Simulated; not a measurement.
# Which axis? Three views of BN

BN, tetragonal, space group P4/nmm (No. 129), a = 2.765 Å and c = 4.395 Å. Cell and atoms were relaxed with PBEsol.

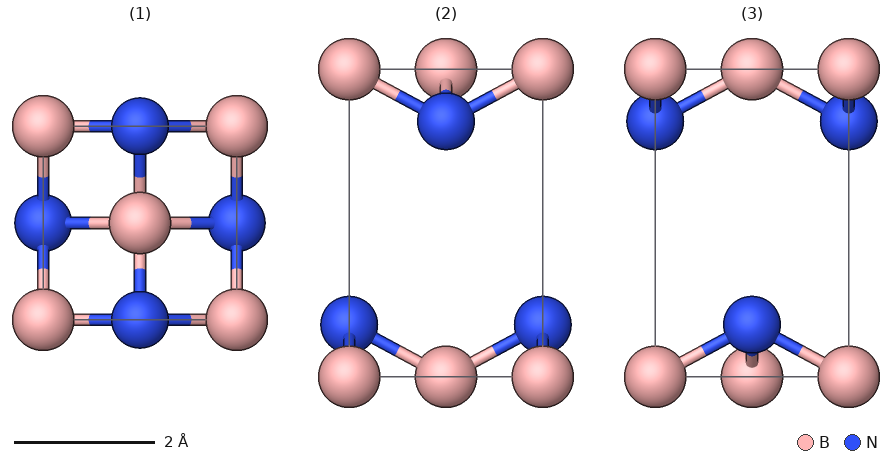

## Exercises

1. Which panel looks down c?

## Answers

1. Panel (1). Down c the outline of a tetragonal cell is a square, 2.76 Å on a side. The other two show rectangles of 2.76 by 4.39 Å.

Atoms that lie behind one another merge in such a view: the 14 balls drawn show at 9 places down a, 9 places down b and 9 places down c.

This arrangement was built for the calculation; it isn't taken from a measured crystal.

Measured cost: 3.2 s on 4 threads of Intel Xeon Platinum 8375C at 2.90GHz (Ice Lake), shared host (cell relaxation, PBEsol, BN, 4 atoms, k-mesh 8×8×6, cutoff 420 eV).
